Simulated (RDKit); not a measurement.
Single-point calculation of C₂H₆BPSi

C₂H₆BPSi, SMILES C#CBP[SiH3], computed with UFF (RDKit 2026.09.1).

The geometry comes from this level: GFN2-xTB.

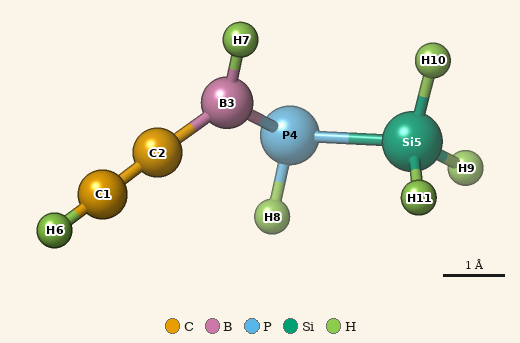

Fig. 1: The structure (ball-and-stick view, seen at a tilt; atoms are numbered from 1 in the order of the input).

### Input file (job.py)
```python
# UFF energy with RDKit
import json
import numpy as np
from rdkit import Chem
from rdkit.Chem import AllChem
from rdkit.Chem import rdDetermineBonds

molecule = Chem.MolFromXYZFile("mol.xyz")
rdDetermineBonds.DetermineBonds(molecule, charge=0)
print("perceived SMILES:", Chem.MolToSmiles(Chem.RemoveHs(molecule)))
symbols = [a.GetSymbol() for a in molecule.GetAtoms()]
start = molecule.GetConformer().GetPositions().copy()

ff = AllChem.UFFGetMoleculeForceField(molecule)
e = ff.CalcEnergy()
g = np.array(ff.CalcGrad()).reshape(-1, 3)
print(f"UFF energy {e:.5f} kcal/mol, gradient norm {np.linalg.norm(g):.4f} kcal/mol/angstrom")
json.dump(dict(symbols=symbols, start=start.tolist(), energy=e, gradient=g.tolist()), open("results.json", "w"))
```

### File mol.xyz
```
11

C     -2.544040     1.075130    -1.600710
C     -1.386080     0.968990    -1.278570
B      0.041290     0.801830    -0.853230
P      0.769310    -0.885070    -0.598550
Si     1.443380    -0.805230     1.521720
H     -3.551650     1.180860    -1.883630
H      0.750260     1.731390    -0.747610
H     -0.364140    -1.665390    -0.455870
H      2.023260    -2.118160     1.802350
H      2.452450     0.248670     1.614180
H      0.365960    -0.533030     2.479920
```

Launched with:
```bash
python job.py
```

### Output
```
perceived SMILES: C#CBP[SiH3]
UFF energy 6.59164 kcal/mol, gradient norm 85.0682 kcal/mol/angstrom
```

### Results in brief

- outcome: converged
- total energy: 0.010504 hartree
- largest force: 2.780 eV/Å
- hardware: 1 thread of Arm Neoverse V2, 24 GiB of memory available, shared host
- peak memory: 0.074 GiB

Time and hardware: the RDKit run behind this (11 atoms in its input) took 0.16 s of wall time on one thread of Arm Neoverse V2. The machine was shared with other jobs, which can slow a run.
